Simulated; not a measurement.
Single-point calculation of GdAg2

System: GdAg2 (I4/mmm, 3 atoms in the cell).
Method: DFT PBE, scalar-relativistic, plane waves, PAW, spin-polarised.

The structure was built on a prototype by a generator; it need not be a known phase. Figures and captions count atoms from 1; the log counts them from 0 in places.

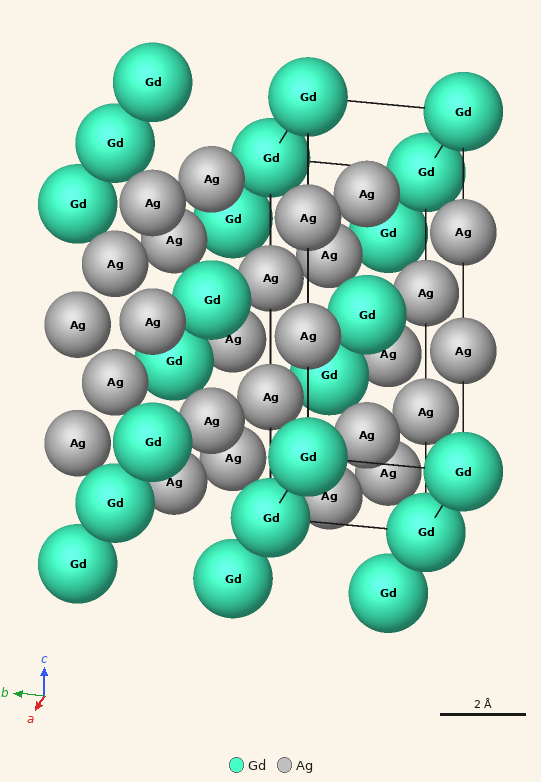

**Figure 1.** The structure as given in the input (spheres-only view of the cell 2 times as large as that of the calculation, set on its symmetry axes, repeated 2 × 2 × 1, seen at an oblique angle).

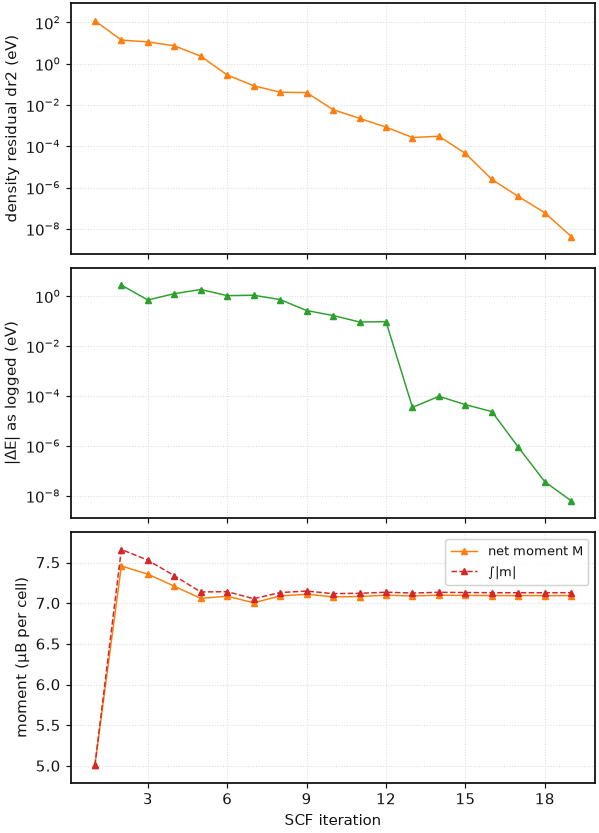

**Figure 2.** Convergence of the self-consistent field: density residual dr2, size of the energy change and magnetic moment against the SCF iteration. The residual falls almost steadily, with no more than small rises. The net moment goes from 5.0 to 7.1 μB per cell.

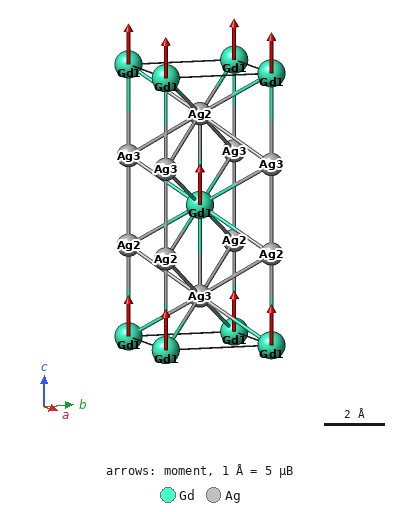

**Figure 3.** Magnetic moments of the sites as red arrows (ball-and-stick view of the cell 2 times as large as that of the calculation, set on its symmetry axes, seen slightly off an axis; atoms are numbered from 1 in the order of the input); small moments hardly show. The run is collinear, so the axis drawn is arbitrary. Site moments: Gd1 (6.97 μB). They are counted near the atoms and needn't add up to the moment of the cell.

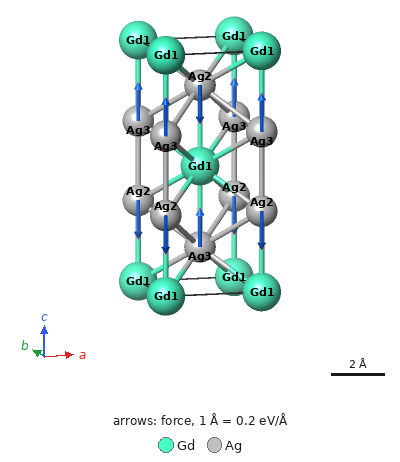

**Figure 4.** Forces on the atoms as blue arrows (ball-and-stick view of the cell 2 times as large as that of the calculation, set on its symmetry axes, seen slightly off an axis; atoms are numbered from 1 in the order of the input). The largest act on Ag2, Ag3 (0.30 eV/Å). The geometry is not a stationary point of this energy.

The input that produced these results follows, with the program's output.

### Input file
```yaml
crystal:
  lattice:
    - [-1.8844068326, 1.8844068326, 4.6121656501]
    - [1.8844068326, -1.8844068326, 4.6121656501]
    - [1.8844068326, 1.8844068326, -4.6121656501]
  atoms:
    - { symbol: Gd, position: [0.0, 0.0, 0.0], spin: 7.0 }
    - { symbol: Ag, position: [0.3353, 0.3353, 0.0] }
    - { symbol: Ag, position: [0.6647, 0.6647, 0.0] }
basis:
  ecutwfc: 420
kpoints:
  mp_grid: { grid: [6, 6, 6] }
hamiltonian:
  xc: pbe
scf:
  occupations: { method: gaussian, width: 0.1 }
  lower_state_search: "off"
output:
  forces: true
  stress: true
  eigenvalues: true
  populations: true
magnetization:
  spin_polarized: true
```

Run as:
```bash
dft run input.yaml --threads 4 --pin off --max-ram 10240MiB --backend cpu --events-out ev --progress --plain --runs-dir out
```

### Output
```
Gd: projections on atomic orbitals take those of the free atom [Kr 4d10] 4f7 5s2 5p6 5d1 6s2, of charge +0.00 (hamiltonian.pseudopotentials.projection_atoms); the dataset's partial waves leave at most 2.5e-4 of an orbital's norm unspanned inside its sphere
Engine: dft, x86_64-unknown-linux-gnu
Pseudopotentials: kind: paw
Pseudopotential: Gd, paw, valence charge 18, recommended cutoff 420 eV (normal), Gd.paw
Pseudopotential: Ag, paw, valence charge 19, recommended cutoff 420 eV (normal), Ag.paw
Functional definition: PBE
  parameter kappa = 0.804
  parameter beta = 0.06672455060314922
  exchange = pbe_x(kappa = kappa, mu = beta*pi^2/3)
  correlation = pbe_c(beta = beta)
Crystal: 3 atoms, lattice volume = 65.511 Å³
Basis set: ecut = 420 eV, 1267 PW (Γ), exchange–correlation on 72×72×72 points (8 copies of the dense FFT grid, shifted against one another)
Bands: 38, of which v1, the nominal top of the filled ones, is band 28 counted from 1 (27 counted from 0)
Symmetry: 16 space group operations
Space group: I4/mmm (ITA 139), of the structure as read, at distance tolerance 4.0e-5 Å
Magnetic group: BNS 139.531 (UNI 1191), of the structure as read, at distance tolerance 4.0e-5 Å
k-points: 30 of 216
Non-local potential: Gd, projectors of the file, l = 0: 3, l = 1: 2, l = 2: 2, l = 3: 3
Non-local potential: Ag, projectors of the file, l = 0: 3, l = 1: 2, l = 2: 2, l = 3: 1
PAW form: soft (Blöchl's): semilocal exchange-correlation on the pseudo side does not see the compensation charge
PAW one-centre angular grid: Gd, 590 points (default); XC on 64 Gauss nodes
PAW one-centre angular grid: Ag, 590 points (default); XC on 64 Gauss nodes
Initial density: superposition of atomic densities (chi_scale 0.1, normalization cell, long waves kept (reshape's long-wave potential 0.00 eV rms))
Starting moments: Σ|m| = 7 μB on 1 of 3 sites
Initial wavefunctions: pseudopotential atomic-orbital guess
Functional: x = pbe(κ = 0.804, μ = 0.2195149727645171), c = pbe(β = 0.06672455060314922)
SCF iter   1: F=—  HF=-24517.248131 eV  |F-HF|=—  |Δ(HF+E_count)|=         —  Δρ=2.01e-1 (↑2.01e-1 ↓1.82e-1)  dr2=1.21e2  dr2_m=2.85e0  M=5.008 μB ∫|m|=5.008 μB  β_m=0.06  ethr=3.10e-3  ⟨swp⟩=5.3  Hψ=7371  notcnv=0
Mixer restart at iter 1: flushing history
preconditioner: auto → Kerker (q_TF=auto, 2.658 Å⁻¹)  [metal: Δε(μ)=0.003 eV  Ē_g=8.195 eV  σ=0.100 eV  W_gap=0.02  n_scr=22 (ndim 8)  ℏωp=28.3 eV  f_vac=0.000  D(μ)=27.68/eV (n_scr^D=760)]
spin=Collinear: Kerker preconditioning applied to the charge; magnetization (m = ρ↑ − ρ↓) channel mixes plain (no charge-response kernel on spin).
SCF iter   2: F=—  HF=-24514.505232 eV  |F-HF|=—  |Δ(HF+E_count)|=    2.74e0  Δρ=2.04e-1 (↑1.68e-1 ↓2.04e-1)  dr2=1.40e1  dr2_m=1.86e1  M=7.458 μB ∫|m|=7.660 μB  β_m=0.18  ethr=3.10e-3  ⟨swp⟩=2.8  Hψ=4000  notcnv=0  defer=100
Mixer restart at iter 2: flushing history
SCF iter   3: F=—  HF=-24513.806047 eV  |F-HF|=—  |Δ(HF+E_count)|=   6.99e-1  Δρ=1.68e-1 (↑1.40e-1 ↓1.68e-1)  dr2=1.14e1  dr2_m=1.24e1  M=7.357 μB ∫|m|=7.529 μB  β_m=0.36  ethr=3.10e-3  ⟨swp⟩=2.0  Hψ=3023  notcnv=0  defer=92
Mixer restart at iter 3: flushing history
SCF iter   4: F=—  HF=-24512.569653 eV  |F-HF|=—  |Δ(HF+E_count)|=    1.24e0  Δρ=1.12e-1 (↑9.41e-2 ↓1.12e-1)  dr2=7.42e0  dr2_m=5.26e0  M=7.209 μB ∫|m|=7.338 μB  β_m=0.85  ethr=3.10e-3  ⟨swp⟩=2.0  Hψ=3949  notcnv=0  defer=92
Mixer restart at iter 4: flushing history
SCF iter   5: F=—  HF=-24510.735329 eV  |F-HF|=—  |Δ(HF+E_count)|=    1.83e0  Δρ=3.64e-2 (↑2.55e-2 ↓3.64e-2)  dr2=2.32e0  dr2_m=2.78e-1  M=7.059 μB ∫|m|=7.138 μB  β_m=1.00  ethr=3.10e-3  ⟨swp⟩=2.0  Hψ=4376  notcnv=0  defer=99
SCF iter   6: F=—  HF=-24511.770727 eV  |F-HF|=—  |Δ(HF+E_count)|=    1.04e0  Δρ=1.83e-2 (↑8.80e-3 ↓1.83e-2)  dr2=2.84e-1  dr2_m=4.16e-2  M=7.086 μB ∫|m|=7.142 μB  β_m=1.00  ethr=3.10e-3  ⟨swp⟩=2.1  Hψ=3727  notcnv=0  defer=99
SCF iter   7: F=—  HF=-24512.849933 eV  |F-HF|=—  |Δ(HF+E_count)|=    1.08e0  Δρ=6.44e-3 (↑6.44e-3 ↓5.82e-3)  dr2=8.55e-2  dr2_m=1.83e-3  M=7.005 μB ∫|m|=7.055 μB  β_m=0.30  ethr=5.06e-4  ⟨swp⟩=2.0  Hψ=4003  notcnv=0  defer=102
SCF iter   8: F=—  HF=-24513.570855 eV  |F-HF|=—  |Δ(HF+E_count)|=   7.21e-1  Δρ=7.51e-3 (↑3.89e-3 ↓7.51e-3)  dr2=4.16e-2  dr2_m=1.48e-2  M=7.089 μB ∫|m|=7.131 μB  β_m=1.00  ethr=1.53e-4  ⟨swp⟩=2.0  Hψ=4378  notcnv=0  defer=102
SCF iter   9: F=—  HF=-24513.834083 eV  |F-HF|=—  |Δ(HF+E_count)|=   2.63e-1  Δρ=4.22e-3 (↑2.66e-3 ↓4.22e-3)  dr2=3.98e-2  dr2_m=4.54e-4  M=7.110 μB ∫|m|=7.149 μB  β_m=1.00  ethr=7.42e-5  ⟨swp⟩=1.5  Hψ=3222  notcnv=0  defer=102
SCF iter  10: F=—  HF=-24514.000409 eV  |F-HF|=—  |Δ(HF+E_count)|=   1.66e-1  Δρ=2.35e-3 (↑1.73e-3 ↓2.35e-3)  dr2=5.93e-3  dr2_m=1.71e-3  M=7.078 μB ∫|m|=7.118 μB  β_m=0.30  ethr=7.11e-5  ⟨swp⟩=2.1  Hψ=3854  notcnv=0  defer=104
Mixer restart at iter 10: flushing history
spin-set hold released at iteration 10 (site moments contracting): the magnetisation degrees of freedom join the quasi-Newton model from the next iteration; the mixer history was flushed
SCF iter  11: F=—  HF=-24514.091912 eV  |F-HF|=—  |Δ(HF+E_count)|=   9.15e-2  Δρ=1.41e-3 (↑1.08e-3 ↓1.41e-3)  dr2=2.25e-3  dr2_m=6.27e-4  M=7.082 μB ∫|m|=7.122 μB  β_m=0.65  ethr=1.06e-5  ⟨swp⟩=2.0  Hψ=3541  notcnv=0  defer=104
SCF iter  12: F=—  HF=-24514.186019 eV  |F-HF|=—  |Δ(HF+E_count)|=   9.41e-2  Δρ=9.05e-4 (↑2.46e-4 ↓9.05e-4)  dr2=8.46e-4  dr2_m=8.95e-5  M=7.098 μB ∫|m|=7.135 μB  β_m=0.76  ethr=4.01e-6  ⟨swp⟩=2.0  Hψ=3651  notcnv=0  defer=104
SCF iter  13: F=—  HF=-24514.186053 eV  |F-HF|=—  |Δ(HF+E_count)|=   3.46e-5  Δρ=6.32e-4 (↑1.69e-4 ↓6.32e-4)  dr2=2.65e-4  dr2_m=4.49e-5  M=7.089 μB ∫|m|=7.125 μB  β_m=0.64  ethr=1.51e-6  ⟨swp⟩=2.1  Hψ=3578  notcnv=0  defer=104
SCF iter  14: F=—  HF=-24514.185957 eV  |F-HF|=—  |Δ(HF+E_count)|=   9.65e-5  Δρ=4.57e-4 (↑1.91e-4 ↓4.57e-4)  dr2=3.06e-4  dr2_m=1.28e-5  M=7.098 μB ∫|m|=7.134 μB  β_m=0.54  ethr=4.72e-7  ⟨swp⟩=2.0  Hψ=3584  notcnv=0  defer=104
SCF iter  15: F=—  HF=-24514.185912 eV  |F-HF|=—  |Δ(HF+E_count)|=   4.47e-5  Δρ=1.41e-4 (↑8.93e-5 ↓1.41e-4)  dr2=4.48e-5  dr2_m=5.89e-7  M=7.095 μB ∫|m|=7.131 μB  β_m=0.64  ethr=4.72e-7  ⟨swp⟩=1.1  Hψ=2188  notcnv=0  defer=104
SCF iter  16: F=—  HF=-24514.185889 eV  |F-HF|=—  |Δ(HF+E_count)|=   2.35e-5  Δρ=4.48e-5 (↑2.98e-5 ↓4.48e-5)  dr2=2.46e-6  dr2_m=3.55e-7  M=7.094 μB ∫|m|=7.129 μB  β_m=0.82  ethr=8.00e-8  ⟨swp⟩=2.0  Hψ=2916  notcnv=0  defer=104
SCF iter  17: F=—  HF=-24514.185890 eV  |F-HF|=—  |Δ(HF+E_count)|=   8.78e-7  Δρ=1.35e-5 (↑8.13e-6 ↓1.35e-5)  dr2=3.68e-7  dr2_m=1.14e-8  M=7.093 μB ∫|m|=7.129 μB  β_m=0.87  ethr=4.39e-9  ⟨swp⟩=2.0  Hψ=3349  notcnv=0  defer=104
iter 18 met the thresholds in force, and the SCF goes on: an eigenvalue changes by 0.69 meV, over its tolerance of 0.50 meV (output.eigenvalues, Limitations)
SCF iter  18: F=-24514.185890 eV  HF=-24514.185890 eV  |F-HF|=2.80e-8  |Δ(HF+E_count)|=   3.65e-8  Δρ=5.85e-6 (↑2.62e-6 ↓5.85e-6)  dr2=5.96e-8  dr2_m=3.16e-9  M=7.093 μB ∫|m|=7.129 μB  β_m=0.94  ethr=1.79e-10  ⟨swp⟩=9.7  Hψ=10015  notcnv=0
SCF iter  19: F=-24514.185890 eV  HF=-24514.185890 eV  |F-HF|=3.14e-9  |Δ(HF+E_count)|=   6.24e-9  Δρ=1.51e-6 (↑5.99e-7 ↓1.51e-6)  dr2=4.22e-9  dr2_m=2.22e-10  M=7.093 μB ∫|m|=7.129 μB  ethr=1.06e-10  ⟨swp⟩=2.1  Hψ=6581  notcnv=0
SCF 1 converged in 19 iterations: F = -24514.185890 eV  dr2 = 4.22e-9
  greatest PAW one-centre occupation: 1.001 electrons in one spin orbital (limit 2), on the Ag atom at site 2 (counted from 0), in its partial waves of l = 0
SCF converged after 19 iterations
an eigenvalue changed by more than its tolerance at an iteration that met the thresholds in force, so the SCF went on 1 time: the last check found none over its tolerance
Magnetization: 7.0932 μB (31.5466 up, 24.4534 down)
Absolute magnetization: 7.1305 μB (∫|ρ↑−ρ↓|, with the PAW one-centre terms)
Spin contamination: 0.0156 ħ² per cell (⟨S²⟩ above its minimum at these occupations)
Per-site moments (μB) at R_I (Å): [(6.97352580542262, 1.2653796896358236), (-0.0033869124570931807, 1.2533790762429253), (-0.0033869124570939323, 1.2533790762429253)]
Free energy (F): -24514.185890 eV
Harris-Foulkes:  -24514.185890 eV  (|F-HF|=3.14e-9)
Internal energy: -24514.176900 eV  (E = F + TS)
E sigma→0 (E₀):  -24514.181395 eV
Entropy (-TS):   -0.008990 eV (-2.997 meV/atom)
Fermi energy:    15.369651 eV
--- Per-component energies (eV) ---
  E_band       = -536.257303
  E_kinetic    = 1457.470745
  E_local      = -6800.224247  (includes V_loc(G=0)·N_el)
  E_nonlocal   = 446.603569
  E_hartree    = 3004.314415
  E_xc         = -604.205406
  E_vxc        = -724.277236  (∫ρ·V_xc dr)
  E_paw        = -14251.588124  (= ΣΔE_a)
  E_vpaw       = -924.458840  (= ΣTr[D̂ρ^β])
  E_aug_tail   = 0.000611  (compensation charges beyond the density's cutoff)
  E_ewald      = -7766.548462
  E_smearing   = -0.008990  (= −TS)
  E_closure    = -0.000000  (closes the sum)
  Σ components = -24514.185890   (vs F -24514.185890, Δ=0.00e0)
--- Forces (eV/Å), atoms counted from 1 ---
  atom   1  Gd     0.00000000     0.00000000    -0.00000000
  atom   2  Ag    -0.00000000    -0.00000000    -0.29908310
  atom   3  Ag     0.00000000    -0.00000000     0.29908310
  max |Σ_I F_I| component: 1.11e-16 eV/Å
--- Stress (GPa, compression-positive) ---
        2.427569       0.000000      -0.000000
        0.000000       2.427569      -0.000000
       -0.000000      -0.000000       1.919608
  P = ⅓ Tr σ = 2.2582 GPa (22.582 kbar)
--- Band table (eV; the first three rows and the last of 60) ---
  k-point 0 ↑: bands = ["-77.0230", "-77.0178", "-40.5083", "-40.4816", "-40.4816", "-40.4709", "-40.4604", "-40.4604", "-29.8907", "-7.3505", "-7.2151", "-7.2151", "8.7121", "9.8365", "10.2490", "10.4132", "10.4173", "10.4173", "10.4285", "10.5146", "10.5503", "10.6341", "10.6725", "10.6725", "10.6846", "10.6846", "10.7829", "11.0303", "11.0303", "11.4434", "14.1360", "15.8913", "16.9377", "16.9377", "18.1744", "19.3414", "23.1702", "24.1991"]
  k-point 1 ↑: bands = ["-77.0225", "-77.0182", "-40.5078", "-40.4829", "-40.4818", "-40.4665", "-40.4662", "-40.4603", "-29.8846", "-7.3369", "-7.2786", "-7.2728", "9.3687", "10.0087", "10.0375", "10.2647", "10.3906", "10.4282", "10.5033", "10.5440", "10.5590", "10.5960", "10.6059", "10.6708", "10.7640", "10.8410", "10.8569", "10.9173", "11.1334", "11.3347", "14.7558", "16.2495", "16.2727", "16.2801", "18.1147", "19.7484", "22.2185", "22.9753"]
  k-point 2 ↑: bands = ["-77.0214", "-77.0191", "-40.5050", "-40.4855", "-40.4795", "-40.4795", "-40.4602", "-40.4601", "-29.8728", "-7.3904", "-7.3856", "-7.3147", "9.6514", "9.9416", "10.1751", "10.3457", "10.4506", "10.5217", "10.5616", "10.6092", "10.6145", "10.6203", "10.6599", "10.6899", "10.7641", "10.8159", "10.9104", "11.1619", "11.4745", "12.1897", "14.6771", "14.8317", "16.3418", "17.1390", "17.5760", "18.5133", "22.3938", "23.1873"]
  k-point 29 ↓: bands = ["-77.0263", "-77.0237", "-40.5016", "-40.4922", "-40.4877", "-40.4877", "-40.4625", "-40.4625", "-26.8203", "-5.1624", "-4.9573", "-4.9573", "9.6023", "9.6681", "10.3268", "10.3268", "10.3779", "10.4207", "10.9175", "11.0610", "11.0610", "11.1039", "11.1618", "12.0660", "15.8085", "15.8125", "15.8125", "15.8187", "15.8696", "15.8696", "15.9494", "16.6683", "18.8935", "19.2950", "19.2950", "20.3484", "20.4449", "20.4449"]
--- Löwdin populations: 3 sites ---
  site symbol       q [e]    m [muB]
     0     Gd     18.2661     7.1204
     1     Ag     18.7133    -0.0179
     2     Ag     18.7133    -0.0179
  spilling = 0.005487 (of n_electrons = 56.000000)
```

### File populations.tsv
```
# site	symbol	l	j	q_up	q_dn
# orbitals = lowdin
# n_electrons = 56.000000
# spilling = 0.005487
# projection_atom_Gd: [Kr 4d10] 4f7 5s2 5p6 5d1 6s2
0	Gd	0_5S	-	0.987009	0.989342
0	Gd	0_6S	-	0.411194	0.386514
0	Gd	1_5P	-	2.994640	2.989228
0	Gd	2_5D	-	1.303823	1.081157
0	Gd	3_4F	-	6.996574	0.126583
1	Ag	0_4S	-	0.990951	0.990671
1	Ag	0_5S	-	0.493349	0.509654
1	Ag	1_4P	-	2.995353	2.994672
1	Ag	2_4D	-	4.868072	4.870622
2	Ag	0_4S	-	0.990951	0.990671
2	Ag	0_5S	-	0.493349	0.509654
2	Ag	1_4P	-	2.995353	2.994672
2	Ag	2_4D	-	4.868072	4.870622
```

### Results in brief

| quantity | value |
| --- | --- |
| outcome | converged |
| space group (tolerance 0.01 Å) | I4/mmm (139) |
| electrons treated | 56 |
| free energy | −24514.1859 eV |
| Fermi energy | 15.370 eV |
| gap on the k-point mesh | none (metallic) |
| net moment of the cell | 7.09 μB |
| integrated absolute moment | 7.13 μB |
| pressure | 2.26 GPa |
| largest force (length of the vector) | 0.299 eV/Å |
| hardware | 4 threads of Intel Xeon @ 2.50GHz (Skylake/Cascade Lake), 189 GiB of memory available, shared host |
| wall time | 13 s (CPU time 35 s) |
| peak memory | 0.49 GiB |

The electronic state found may not be the lowest one.
